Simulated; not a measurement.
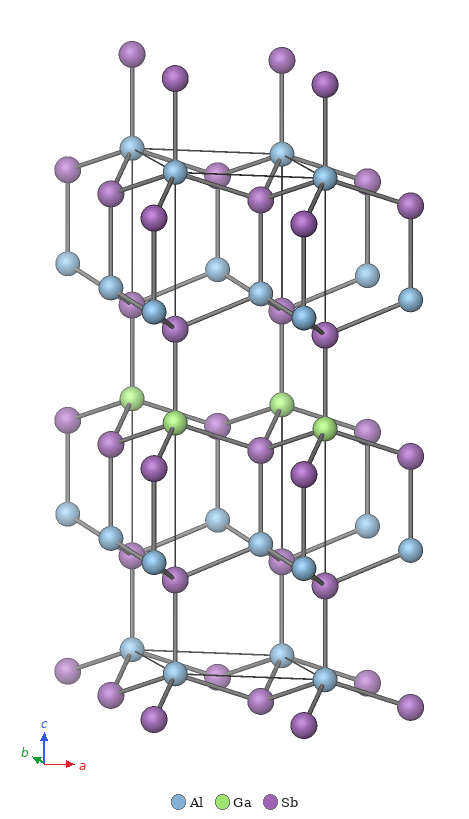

We look at a ball-and-stick model of the crystal slightly off an axis. Atoms at the boundary of the conventional unit cell (the box) are drawn once for each face, edge or corner they touch. Atoms just outside the outline that bond to atoms inside are added.

Al$_{3}$GaSb$_{4}$, space group P3m1 (No. 156), a = 4.387 Å, b = 4.387 Å, c = 14.449 Å, α = 90.00°, β = 90.00°, γ = 120.00°. Starting structure: a structure type filled with these elements by a generator (whether the compound takes this form wasn't checked). Earlier steps of the study, as a rule a relaxation of our own, may have changed the cell and positions, so they can lie some per cent off the listed ones. It was run through an electronic-structure code as a DFT input.

This one geometry was computed with an electronic-structure code (DFT, plane waves, PAW) at three levels of theory: PBE with spin-orbit coupling, PBE and r2SCAN.

> How does the band gap change with the level of theory?

PBE with spin-orbit coupling: a gap of 0.18 eV, direct; PBE: a gap of 0.39 eV, direct; r2SCAN: a gap of 0.73 eV, direct.

> Collect the results in a table.

| level | cutoff (eV) | k-mesh of the run's cell | gap (eV) | pressure (GPa) |
| --- | --- | --- | --- | --- |
| PBE with spin-orbit coupling | 420 | 12×12×4 | 0.18 | 0.0 |
| PBE | 420 | 12×12×4 | 0.39 | 0.0 |
| r2SCAN | 500 | 12×12×4 | 0.73 | -1.4 |

Gaps are taken on the k-mesh, the band path or extra points of each run.

Wall time of the runs with 8 atoms in the input: PBE single point, 72 s; r2SCAN single point, 2 min; PBE single point with spin-orbit coupling, 2.4 min. They ran on 4 threads of Intel Xeon 6975P-C (Granite Rapids). Launch command: `dft run input.yaml --threads 4 --pin off --max-ram 8192MiB --backend cpu --events-out ev --progress --plain --runs-dir out`. This isn't a like-for-like benchmark. The hosts were shared with other jobs. The program was a development build.
